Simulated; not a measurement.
# KCl (001) on TaC(001): work function and capacitance

Wanted: Δφ, ε and EOT of KCl (001) on TaC(001).

Method: plane-wave DFT, PBEsol-D3(BJ), built-in PAW.

## (1) Starting point

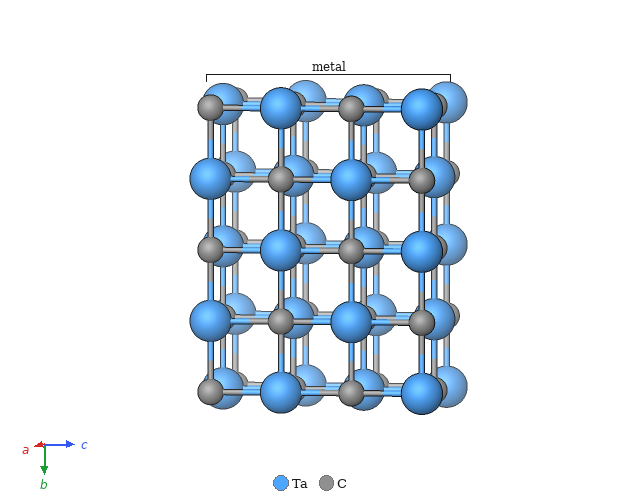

The starting structure, seen from the side, with the c axis across the page (tantalum blue, carbon grey). 1×2×1 cells are drawn. Some periodic images of atoms are drawn too.

The cell holds 16 atoms: 8 Ta and 8 C. Cell: a = 4.448 Å, b = 4.448 Å, c = 24.705 Å, α = 90.0°, β = 90.0°, γ = 90.0°. Vacuum lies along c.

Structure file:

```cif
data_structure
_symmetry_space_group_name_H-M 'P 1'
_symmetry_Int_Tables_number 1
_cell_length_a 4.4477
_cell_length_b 4.4477
_cell_length_c 24.7048
_cell_angle_alpha 90.000
_cell_angle_beta 90.000
_cell_angle_gamma 90.000
_cell_volume 488.71
loop_
_atom_site_label
_atom_site_type_symbol
_atom_site_fract_x
_atom_site_fract_y
_atom_site_fract_z
_atom_site_occupancy
Ta1 Ta 0.00000 0.50000 0.36430 1
Ta2 Ta 0.50000 0.00000 0.36430 1
C3 C 0.00000 0.00000 0.36430 1
C4 C 0.50000 0.50000 0.36430 1
Ta5 Ta 0.00000 0.00000 0.45477 1
Ta6 Ta 0.50000 0.50000 0.45477 1
C7 C 0.00000 0.50000 0.45477 1
C8 C 0.50000 0.00000 0.45477 1
Ta9 Ta 0.00000 0.50000 0.54523 1
Ta10 Ta 0.50000 0.00000 0.54523 1
C11 C 0.00000 0.00000 0.54523 1
C12 C 0.50000 0.50000 0.54523 1
Ta13 Ta 0.00000 0.00000 0.63570 1
Ta14 Ta 0.50000 0.50000 0.63570 1
C15 C 0.00000 0.50000 0.63570 1
C16 C 0.50000 0.00000 0.63570 1
```

## (2) The bare metal

The metal alone, strained to the film's lattice, gives the work function from which the change is counted. The dipole correction removes the false field that a one-sided slab makes across the periodic vacuum, so each face gets a flat vacuum level of its own.

Contents of input.yaml:

```yaml
crystal:
  lattice:
    - [4.44770165, 0.0, 0.0]
    - [0.0, 4.44770165, 0.0]
    - [0.0, 0.0, 24.704794733]
  atoms:
    - { symbol: Ta, position: [0.0, 0.5, 0.3643017518] }
    - { symbol: Ta, position: [0.5, 0.0, 0.3643017518] }
    - { symbol: C, position: [0.0, 0.0, 0.3643017518] }
    - { symbol: C, position: [0.5, 0.5, 0.3643017518] }
    - { symbol: Ta, position: [0.0, 0.0, 0.4547672506] }
    - { symbol: Ta, position: [0.5, 0.5, 0.4547672506] }
    - { symbol: C, position: [0.0, 0.5, 0.4547672506] }
    - { symbol: C, position: [0.5, 0.0, 0.4547672506] }
    - { symbol: Ta, position: [0.0, 0.5, 0.5452327494] }
    - { symbol: Ta, position: [0.5, 0.0, 0.5452327494] }
    - { symbol: C, position: [0.0, 0.0, 0.5452327494] }
    - { symbol: C, position: [0.5, 0.5, 0.5452327494] }
    - { symbol: Ta, position: [0.0, 0.0, 0.6356982482] }
    - { symbol: Ta, position: [0.5, 0.5, 0.6356982482] }
    - { symbol: C, position: [0.0, 0.5, 0.6356982482] }
    - { symbol: C, position: [0.5, 0.0, 0.6356982482] }
kpoints:
  mp_grid: { grid: [8, 8, 1] }
hamiltonian:
  xc: pbesol
  dispersion: d3bj
scf:
  occupations: { method: fermi_dirac, width: 0.1 }
  convergence: { dr2_threshold: 1.0e-09 }
efield:
  axis: 3
  dipole_correction: true
  ramp_position: 0.97
  ramp_width: 0.06
relax:
  f_tol: 0.01
  max_steps: 90
  constraints: [{ sites: [0, 1, 2, 3, 4, 5, 6, 7] }]
output:
  write_potential: true
  write_density: true
  volumetric_format: npy
```

Started as:

```
$ dft run input.yaml --threads 4 --pin off --max-ram 12288MiB --backend cpu --events-out ev --progress --plain --runs-dir out
```

Numbers of over 12 decimals in the logs are rounded to 6 here.

The log of the run:

```text
Engine: dft, aarch64-unknown-linux-gnu
Pseudopotentials: kind: paw
Pseudopotential: Ta, paw, valence charge 13, recommended cutoff 420 eV (normal), Ta.paw
Pseudopotential: C, paw, valence charge 4, recommended cutoff 420 eV (normal), C.paw
Functional definition: PBEsol
  exchange = pbesol_x
  correlation = pbesol_c
Crystal: 16 atoms, lattice volume = 488.711 Å³
Basis set: ecut = 420 eV, 9603 PW (Γ), exchange–correlation on 60×60×360 points (8 copies of the dense FFT grid, shifted against one another)
Bands: 84, of which v1, the nominal top of the filled ones, is band 68 counted from 1 (67 counted from 0)
Symmetry: 16 space group operations
k-points: 15 of 64
Non-local potential: Ta, projectors of the file, l = 0: 3, l = 1: 2, l = 2: 2, l = 3: 1
Non-local potential: C, projectors of the file, l = 0: 2, l = 1: 2, l = 2: 1
PAW form: soft (Blöchl's): semilocal exchange-correlation on the pseudo side does not see the compensation charge
PAW frozen core: Ta, regenerated for the run's functional, and the local potential with it (the file was generated under x = pbe(κ = 0.804, μ = 0.219515), c = pbe(β = 0.066725))
PAW frozen core: C, regenerated for the run's functional, and the local potential with it (the file was generated under x = pbe(κ = 0.804, μ = 0.219515), c = pbe(β = 0.066725))
PAW one-centre angular grid: Ta, 590 points (default); XC on 64 Gauss nodes
PAW one-centre angular grid: C, 110 points (default); XC on 64 Gauss nodes
Initial density: superposition of atomic densities (neutral atoms: chi_scale 0, normalization atom), corrected by the library's trained network
Initial wavefunctions: pseudopotential atomic-orbital guess
Functional: x = pbesol(κ = 0.804, μ = 0.123457), c = pbesol(β = 0.046)
SCF iter   1: F=—  HF=-80435.810382 eV  |F-HF|=—  |Δ(HF+E_count)|=         —  Δρ=8.03e-3  dr2=7.64e-1  ethr=1.77e-3  p=0.000 e·Å  D=5.32e-15 V/Å  ΔV_dip=-0.00 eV  dr2_dipole=4.31e-7  V_vac-E_F(+/−)=3.84/3.84 eV  ⟨swp⟩=9.5  Hψ=6646  notcnv=0  defer=1
efield: sawtooth ramp at fractional position 0.9700 (set: `efield.ramp_position`, or a place that a band, a saddle search or an elastic batch's reference lends), width 0.0600; the density the first Hamiltonian is built on has a dipole p = 0.000 e·Å; the dipole correction subtracts the counter field D = 5.32e-15 V/Å, which shifts the + side's vacuum level by -0.00 eV against the − side's; the planar-averaged density in the ramp window peaks in size at 1.1e-5 e/Å³
preconditioner: auto → LDOS  [metal: Δε(μ)=0.017 eV  Ē_g=7.505 eV  σ=0.100 eV  W_gap=0.04  n_scr=96 (ndim 8)  ℏωp=14.3 eV  f_vac=0.568  D(μ)=8.32/eV (n_scr^D=48)  β→1.0]
SCF iter   2: F=—  HF=-80435.742528 eV  |F-HF|=—  |Δ(HF+E_count)|=   6.79e-2  Δρ=5.45e-3  dr2=1.77e-1  ethr=5.62e-4  p=0.000 e·Å  D=4.69e-5 V/Å  ΔV_dip=-0.00 eV  dr2_dipole=4.18e-7  V_vac-E_F(+/−)=3.70/3.70 eV  ⟨swp⟩=2.8  Hψ=2270  notcnv=0
SCF iter   3: F=—  HF=-80435.707036 eV  |F-HF|=—  |Δ(HF+E_count)|=   3.55e-2  Δρ=7.20e-4  dr2=1.36e-2  ethr=1.30e-4  p=-0.000 e·Å  D=-4.13e-6 V/Å  ΔV_dip=0.00 eV  dr2_dipole=5.95e-8  V_vac-E_F(+/−)=3.65/3.65 eV  ⟨swp⟩=2.1  Hψ=1983  notcnv=0
SCF iter   4: F=—  HF=-80435.705940 eV  |F-HF|=—  |Δ(HF+E_count)|=   1.10e-3  Δρ=1.57e-4  dr2=7.92e-4  ethr=9.97e-6  p=0.000 e·Å  D=6.86e-6 V/Å  ΔV_dip=-0.00 eV  dr2_dipole=1.26e-8  V_vac-E_F(+/−)=3.58/3.58 eV  ⟨swp⟩=2.5  Hψ=1816  notcnv=0
SCF iter   5: F=—  HF=-80435.705943 eV  |F-HF|=—  |Δ(HF+E_count)|=   3.62e-6  Δρ=5.24e-5  dr2=6.20e-5  ethr=5.83e-7  p=-0.000 e·Å  D=-2.25e-6 V/Å  ΔV_dip=0.00 eV  dr2_dipole=1.82e-9  V_vac-E_F(+/−)=3.55/3.55 eV  ⟨swp⟩=2.4  Hψ=1809  notcnv=0
SCF iter   6: F=—  HF=-80435.705979 eV  |F-HF|=—  |Δ(HF+E_count)|=   3.58e-5  Δρ=2.58e-5  dr2=8.07e-6  ethr=4.56e-8  p=-0.000 e·Å  D=-2.31e-7 V/Å  ΔV_dip=0.00 eV  dr2_dipole=3.90e-13  V_vac-E_F(+/−)=3.54/3.54 eV  ⟨swp⟩=2.7  Hψ=2148  notcnv=0
SCF iter   7: F=—  HF=-80435.705800 eV  |F-HF|=—  |Δ(HF+E_count)|=   1.79e-4  Δρ=9.37e-6  dr2=1.02e-6  ethr=5.93e-9  p=0.000 e·Å  D=1.51e-10 V/Å  ΔV_dip=-0.00 eV  dr2_dipole=4.60e-12  V_vac-E_F(+/−)=3.53/3.53 eV  ⟨swp⟩=2.8  Hψ=2300  notcnv=0
SCF iter   8: F=—  HF=-80435.705801 eV  |F-HF|=—  |Δ(HF+E_count)|=   1.67e-7  Δρ=2.08e-6  dr2=4.08e-8  ethr=7.52e-10  p=-0.000 e·Å  D=-4.74e-8 V/Å  ΔV_dip=0.00 eV  dr2_dipole=1.14e-11  V_vac-E_F(+/−)=3.53/3.53 eV  ⟨swp⟩=3.5  Hψ=2590  notcnv=0
SCF iter   9: F=-80435.705801 eV  HF=-80435.705801 eV  |F-HF|=1.48e-9  |Δ(HF+E_count)|=   1.85e-8  Δρ=4.09e-7  dr2=6.48e-10  ethr=1.00e-12  p=0.000 e·Å  D=8.10e-8 V/Å  ΔV_dip=-0.00 eV  dr2_dipole=3.72e-13  V_vac-E_F(+/−)=3.53/3.53 eV  ⟨swp⟩=8.9  Hψ=10020  notcnv=0
SCF 1 converged in 9 iterations: F = -80435.705801 eV  dr2 = 6.48e-10
  greatest PAW one-centre occupation: 1.000 electrons in one spin orbital (limit 2), on the Ta atom at site 9 (counted from 0), in its partial waves of l = 0
relax step   1: F+E_penalty+E_count = -80435.70580054 eV  Δ(F+E_penalty+E_count) = +0.000e0 eV  max|allowed force component| = 2.676e0 eV/Å  Δτ_max = 0.0000 Å  (9 SCF iters, accepted)
Initial density: handed on by an earlier stage of this run
Initial wavefunctions: those handed on with the density
iter 1 solved again at ethr=8.21e-4 eV; its pass at ethr=3.10e-3 eV (dr2=1.12e0 eV) is discarded
SCF iter   1: F=—  HF=-80436.226512 eV  |F-HF|=—  |Δ(HF+E_count)|=         —  Δρ=8.33e-3  dr2=1.16e0  ethr=8.21e-4  p=0.000 e·Å  D=7.71e-7 V/Å  ΔV_dip=-0.00 eV  dr2_dipole=3.32e-1  V_vac-E_F(+/−)=3.60/3.60 eV  ⟨swp⟩=1.7  Hψ=5178  notcnv=0
efield: sawtooth ramp at fractional position 0.9700 (set: `efield.ramp_position`, or a place that a band, a saddle search or an elastic batch's reference lends), width 0.0600; the density the first Hamiltonian is built on has a dipole p = 0.000 e·Å; the dipole correction subtracts the counter field D = 7.71e-7 V/Å, which shifts the + side's vacuum level by -0.00 eV against the − side's; the planar-averaged density in the ramp window peaks in size at 3.9e-6 e/Å³
preconditioner: auto → LDOS  [metal: Δε(μ)=0.044 eV  Ē_g=7.683 eV  σ=0.100 eV  W_gap=0.11  n_scr=96 (ndim 8)  ℏωp=14.3 eV  f_vac=0.578  D(μ)=8.30/eV (n_scr^D=48)  β→1.0]
SCF iter   2: F=—  HF=-80436.168283 eV  |F-HF|=—  |Δ(HF+E_count)|=   5.82e-2  Δρ=3.21e-3  dr2=1.37e-1  ethr=8.21e-4  p=-0.019 e·Å  D=-7.10e-3 V/Å  ΔV_dip=0.18 eV  dr2_dipole=4.39e-2  V_vac-E_F(+/−)=3.64/3.47 eV  ⟨swp⟩=3.4  Hψ=2141  notcnv=0
[...]
SCF 3 converged in 9 iterations: F = -80436.235860 eV  dr2 = 8.17e-10
relax step   3: F+E_penalty+E_count = -80436.23586034 eV  Δ(F+E_penalty+E_count) = -8.860e-2 eV  max|allowed force component| = 2.781e-1 eV/Å  Δτ_max = 0.0535 Å  (9 SCF iters, accepted)
[...]
relax step   4: F+E_penalty+E_count = -80436.24509438 eV  Δ(F+E_penalty+E_count) = -9.234e-3 eV  max|allowed force component| = 8.456e-2 eV/Å  Δτ_max = 0.0198 Å  (9 SCF iters, accepted)
[...]
relax step   5: F+E_penalty+E_count = -80436.24591077 eV  Δ(F+E_penalty+E_count) = -8.164e-4 eV  max|allowed force component| = 1.580e-2 eV/Å  Δτ_max = 0.0063 Å  (8 SCF iters, accepted)
SCF iter   1: F=—  HF=-80436.246066 eV  |F-HF|=—  |Δ(HF+E_count)|=         —  Δρ=5.39e-5  dr2=5.52e-5  ethr=1.12e-7  p=-0.029 e·Å  D=-1.08e-2 V/Å  ΔV_dip=0.27 eV  dr2_dipole=9.12e-6  V_vac-E_F(+/−)=3.69/3.42 eV  ⟨swp⟩=2.0  Hψ=2067  notcnv=0
efield: sawtooth ramp at fractional position 0.9700 (set: `efield.ramp_position`, or a place that a band, a saddle search or an elastic batch's reference lends), width 0.0600; the density the first Hamiltonian is built on has a dipole p = -0.029 e·Å; the dipole correction subtracts the counter field D = -1.08e-2 V/Å, which shifts the + side's vacuum level by +0.27 eV against the − side's; the planar-averaged density in the ramp window peaks in size at 4.8e-6 e/Å³
preconditioner: auto → LDOS  [metal: Δε(μ)=0.016 eV  Ē_g=7.691 eV  σ=0.100 eV  W_gap=0.04  n_scr=96 (ndim 8)  ℏωp=14.3 eV  f_vac=0.576  D(μ)=8.92/eV (n_scr^D=50)  β→1.0]
SCF iter   2: F=—  HF=-80436.246109 eV  |F-HF|=—  |Δ(HF+E_count)|=   4.25e-5  Δρ=3.36e-5  dr2=1.04e-5  ethr=4.06e-8  p=-0.029 e·Å  D=-1.08e-2 V/Å  ΔV_dip=0.27 eV  dr2_dipole=4.83e-7  V_vac-E_F(+/−)=3.69/3.42 eV  ⟨swp⟩=2.1  Hψ=2006  notcnv=0
SCF iter   3: F=—  HF=-80436.245928 eV  |F-HF|=—  |Δ(HF+E_count)|=   1.81e-4  Δρ=8.83e-6  dr2=1.71e-6  ethr=7.64e-9  p=-0.029 e·Å  D=-1.08e-2 V/Å  ΔV_dip=0.27 eV  dr2_dipole=1.50e-7  V_vac-E_F(+/−)=3.69/3.42 eV  ⟨swp⟩=3.1  Hψ=2483  notcnv=0
SCF iter   4: F=—  HF=-80436.245927 eV  |F-HF|=—  |Δ(HF+E_count)|=   7.73e-8  Δρ=2.39e-6  dr2=1.67e-7  ethr=1.26e-9  p=-0.029 e·Å  D=-1.08e-2 V/Å  ΔV_dip=0.27 eV  dr2_dipole=2.36e-8  V_vac-E_F(+/−)=3.69/3.42 eV  ⟨swp⟩=2.0  Hψ=1870  notcnv=0
SCF iter   5: F=—  HF=-80436.245927 eV  |F-HF|=—  |Δ(HF+E_count)|=   2.02e-8  Δρ=5.60e-7  dr2=6.94e-9  ethr=1.23e-10  p=-0.029 e·Å  D=-1.08e-2 V/Å  ΔV_dip=0.27 eV  dr2_dipole=7.42e-10  V_vac-E_F(+/−)=3.69/3.42 eV  ⟨swp⟩=2.1  Hψ=1907  notcnv=0
SCF iter   6: F=-80436.245927 eV  HF=-80436.245927 eV  |F-HF|=1.16e-10  |Δ(HF+E_count)|=   5.66e-9  Δρ=1.75e-7  dr2=4.23e-10  ethr=1.00e-12  p=-0.029 e·Å  D=-1.08e-2 V/Å  ΔV_dip=0.27 eV  dr2_dipole=1.99e-11  V_vac-E_F(+/−)=3.69/3.42 eV  ⟨swp⟩=10.1  Hψ=8943  notcnv=0
SCF 6 converged in 6 iterations: F = -80436.245927 eV  dr2 = 4.23e-10
relax step   6: F+E_penalty+E_count = -80436.24592746 eV  Δ(F+E_penalty+E_count) = -1.669e-5 eV  max|allowed force component| = 4.500e-4 eV/Å  Δτ_max = 0.0009 Å  (6 SCF iters, accepted)
NSCF: frozen V_eff on 15 k-points
the band table was solved once a step of the walk had ended and its energy, with any forces and stress, was formed, with the checks that follow a solve (6035 applications of the Hamiltonian). They found nothing against the state; the energy, forces and stress were not computed again (output.eigenvalues in the input reference)
WARN: The output density's exchange-correlation potential varies sharply where the density is thin. Do not read a vacuum level from v_tot or v_xc, or from such a field of the output density. On a cell that repeats whose density bears no net charge and no dipole along the vacuum's axis use v_es (v_loc + v_h of the components); under efield.dipole_correction with no amplitude use v_es + v_field, which holds any externa [...]
SCF converged after 6 iterations
Free energy (F): -80436.245927 eV
Harris-Foulkes:  -80436.245927 eV  (|F-HF|=1.16e-10)
Internal energy: -80435.964086 eV  (E = F + TS)
E sigma→0 (E₀):  -80436.105007 eV
Entropy (-TS):   -0.281841 eV (-17.615 meV/atom)
Fermi energy:    4.941945 eV
Dipole field:    D = -0.010839 V/Å  (p = -0.029273 e·Å, saw-weighted, corrected)
Work function:   Φ+ = 3.6901 eV   Φ− = 3.4224 eV
Levels:          The Fermi level and band energies are counted from a zero that moves with the ramp; work functions are not
--- Per-component energies (eV) ---
  E_band       = -2539.103816
  E_kinetic    = 3634.688578
  E_local      = -152636.283747  (includes V_loc(G=0)·N_el)
  E_nonlocal   = 350.485341
  E_hartree    = 74598.482380
  E_xc         = -2120.394430
  E_vxc        = -2108.692598  (∫ρ·V_xc dr)
  E_paw        = -66942.129270  (= ΣΔE_a)
  E_vpaw       = -976.190162  (= ΣTr[D̂ρ^β])
  E_aug_tail   = 0.001268  (compensation charges beyond the density's cutoff)
  E_efield     = 0.000159  (sawtooth field / dipole correction)
  E_vefield    = -0.074949  (∫n·V_field dr)
  E_ewald      = 62682.390107
  E_disp       = -5.082448  (pairwise vdW)
  E_core_change = 1.877976  (= ΣΔE_core)
  E_smearing   = -0.281841  (= −TS)
  E_closure    = 0.000000  (closes the sum)
  Σ components = -80436.245927   (vs F -80436.245927, Δ=0.00e0)
--- Forces (eV/Å), atoms counted from 1 ---
  atom   1  Ta     0.00000000    -0.00000000     2.84474061
  atom   2  Ta     0.00000000    -0.00000000     2.84474061
  atom   3  C     -0.00000000     0.00000000    -1.21548709
  atom   4  C     -0.00000000     0.00000000    -1.21548709
  atom   5  Ta     0.00000000     0.00000000     0.23549982
  atom   6  Ta     0.00000000     0.00000000     0.23549982
  atom   7  C      0.00000000    -0.00000000    -1.86551217
  atom   8  C      0.00000000    -0.00000000    -1.86551217
  atom   9  Ta    -0.00000000    -0.00000000     0.00006962
  atom  10  Ta    -0.00000000    -0.00000000     0.00006962
  atom  11  C      0.00000000    -0.00000000     0.00007311
  atom  12  C      0.00000000     0.00000000     0.00007311
  atom  13  Ta    -0.00000000     0.00000000     0.00044996
  atom  14  Ta    -0.00000000     0.00000000     0.00044996
  atom  15  C      0.00000000    -0.00000000     0.00017052
  atom  16  C      0.00000000     0.00000000     0.00017052
  max |Σ_I F_I| component: 8.74e-6 eV/Å
--- Band table (eV; the first three rows and the last of 15) ---
  k-point 0: bands = [... 64 lower, 3.3219, 3.3219, 3.3863, 3.4264, 4.4087, 4.4087, 4.8790, 4.9328, ... 12 higher]
  k-point 1: bands = [... 64 lower, 3.1699, 3.3230, 3.4808, 3.5698, 3.6486, 4.7254, 4.8486, 4.9106, ... 12 higher]
  k-point 2: bands = [... 64 lower, 2.7260, 3.6087, 4.0556, 4.2482, 4.2740, 4.8933, 5.0684, 5.1806, ... 12 higher]
  k-point 14: bands = [... 64 lower, 5.8186, 5.8186, 5.8381, 5.8381, 6.4112, 6.4112, 6.4145, 6.4145, ... 12 higher]
--- Relaxed structure (6 steps of the walk, 6 accepted, 0 SCFs on fresh bases) ---
  F+E_penalty+E_count = -80436.24592746 eV   max|allowed force component| = 4.500e-4 eV/Å
  atoms:
    - { symbol: Ta, position: [0.0, 0.5, 0.3643017518] }
    - { symbol: Ta, position: [0.5, 0.0, 0.3643017518] }
    - { symbol: C, position: [0.0, 0.0, 0.3643017518] }
    - { symbol: C, position: [0.5, 0.5, 0.3643017518] }
    - { symbol: Ta, position: [0.0, 0.0, 0.454767] }
    - { symbol: Ta, position: [0.5, 0.5, 0.454767] }
    - { symbol: C, position: [0.0, 0.5, 0.454767] }
    - { symbol: C, position: [0.5, 0.0, 0.454767] }
    - { symbol: Ta, position: [0, 0.5, 0.542307] }
    - { symbol: Ta, position: [0.5, 0, 0.542307] }
    - { symbol: C, position: [0, 0, 0.544601] }
    - { symbol: C, position: [0.5, 0.5, 0.544601] }
    - { symbol: Ta, position: [0, 0, 0.628110] }
    - { symbol: Ta, position: [0.5, 0.5, 0.628110] }
    - { symbol: C, position: [0, 0.5, 0.635366] }
    - { symbol: C, position: [0.5, 0, 0.635366] }
```

The job ended after 94 s (4 threads of Arm Neoverse V1, shared host; peak memory 1.3 GiB).

Relaxation path:

| step | energy less that of the first step (eV) | largest force component (eV/Å) |
| --- | --- | --- |
| 1 | 0.0000 | 2.6763 |
| 2 | -0.4415 | 1.0547 |
| 3 | -0.5301 | 0.2781 |
| 4 | -0.5393 | 0.0846 |
| 5 | -0.5401 | 0.0158 |
| 6 | -0.5401 | 0.0004 |

The run keeps the 16 symmetry operations that it works with, so distortions that break them were not tested.

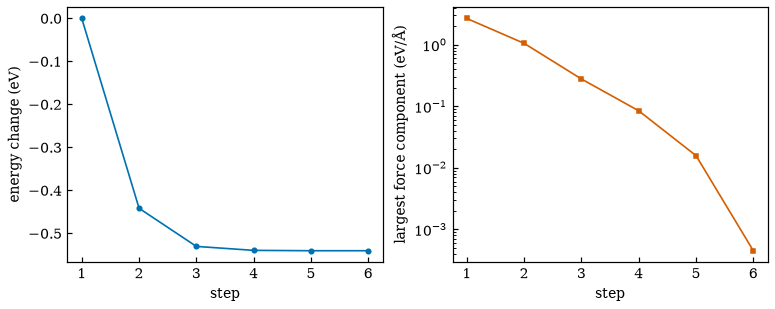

Energy and largest force along the relaxation.

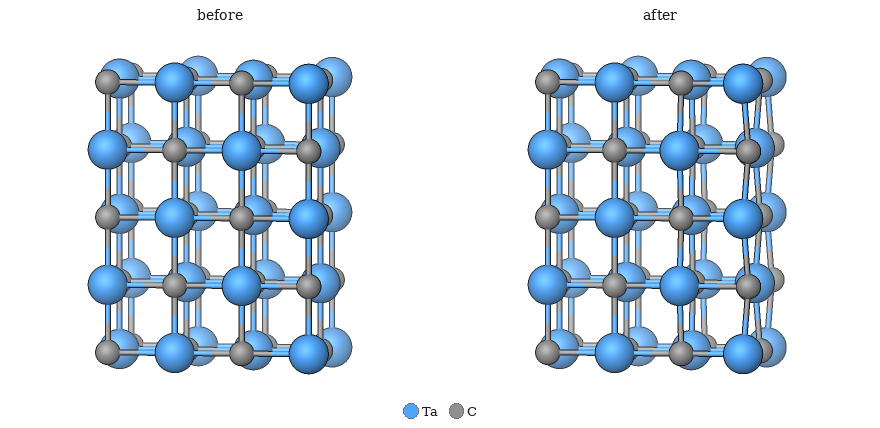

Before and after, at one scale.

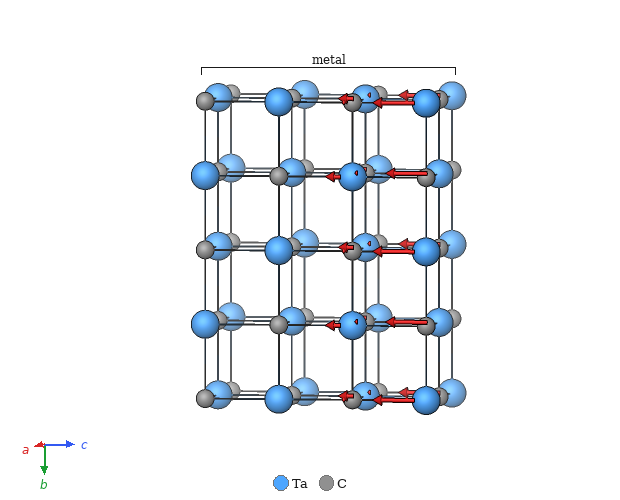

Displacements in the relaxation, exaggerated; the longest in the cell stands for 0.19 Å. 1×2×1 cells are drawn. Some periodic images of atoms are drawn too.

The atoms that moved most (Å):

| atom | dx | dy | dz | length |
| --- | --- | --- | --- | --- |
| Ta13 | 0.000 | 0.000 | -0.187 | 0.187 |
| Ta14 | 0.000 | 0.000 | -0.187 | 0.187 |
| Ta10 | 0.000 | 0.000 | -0.072 | 0.072 |
| Ta9 | 0.000 | 0.000 | -0.072 | 0.072 |
| C11 | 0.000 | 0.000 | -0.016 | 0.016 |
| C12 | 0.000 | 0.000 | -0.016 | 0.016 |
| C16 | 0.000 | 0.000 | -0.008 | 0.008 |
| C15 | 0.000 | 0.000 | -0.008 | 0.008 |

Numbers from this step:

- energy at zero smearing: -80436.1050 eV
- work function, upper face: 3.690 eV
- work function, lower face: 3.422 eV
- dipole along the normal: -0.02927 e·Å
- step between the vacuum levels: 0.2678 eV

Running mean over 2.235 and then 3.145 Å of the planar mean; the ramp of the sawtooth is left out. The electron's electrostatic potential energy less the Fermi level by z:

| z (Å) | electron's electrostatic potential energy less the Fermi level (eV) |
| --- | --- |
| 4 | 3.42 |
| 5 | 3.37 |
| 6 | 2.79 |
| 7 | -0.381 |
| 8 | -5.20 |
| 9 | -9.79 |
| 10 | -12.1 |
| 11 | -12.6 |
| 12 | -12.7 |
| 13 | -12.9 |
| 14 | -12.8 |
| 15 | -11.8 |
| 16 | -7.90 |
| 17 | -2.80 |
| 18 | 1.69 |
| 19 | 3.50 |
| 20 | 3.68 |
| 21 | 3.69 |

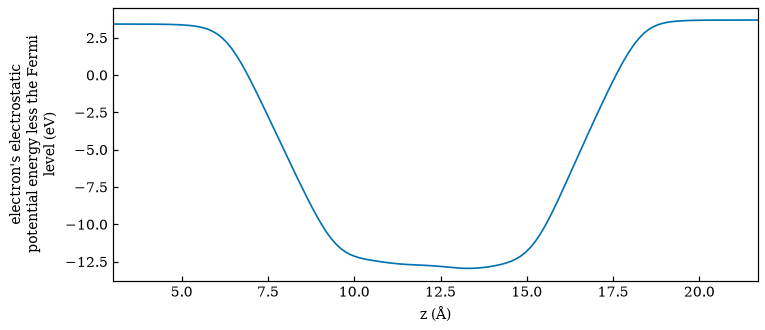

Electron's electrostatic potential energy less the Fermi level against z.

The relaxation took 6 steps and lowered the energy by 0.54 eV; the largest force on the free atoms ends at 4.5e-4 eV/Å.

The work function of the upper face is 3.69 eV.

[end of part 1 of 5]

[Logs are printed without paths, hosts, clocks, repeated set-up lines and the standing remarks that a program may print on its own settings, such as how far it seeks lower states.]

[Hosts, paths, dates, database ids (printed as entryN), source tags and the programs' standing remarks are cut or masked in the printed files.]

[Maps of the electrostatic potential energy from the program leave out the sawtooth potential of an applied field or a dipole correction, so their vacuum need not be flat; planar profiles and work functions include it.]
